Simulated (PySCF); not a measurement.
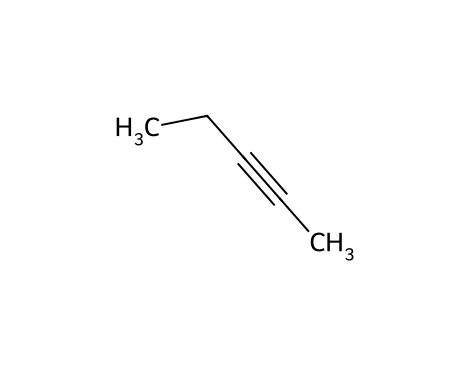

Simulated data, not a measurement (program: PySCF).

A structural formula.

Q: Write the SMILES.

A: CC#CCC

Q: What is the molecular formula?

A: C5H8.

Time and hardware: the PBE0-D3(BJ)/def2-SVP geometry optimisation behind this (13 atoms in its input) took 41 s of wall time on one thread (processor not recorded).
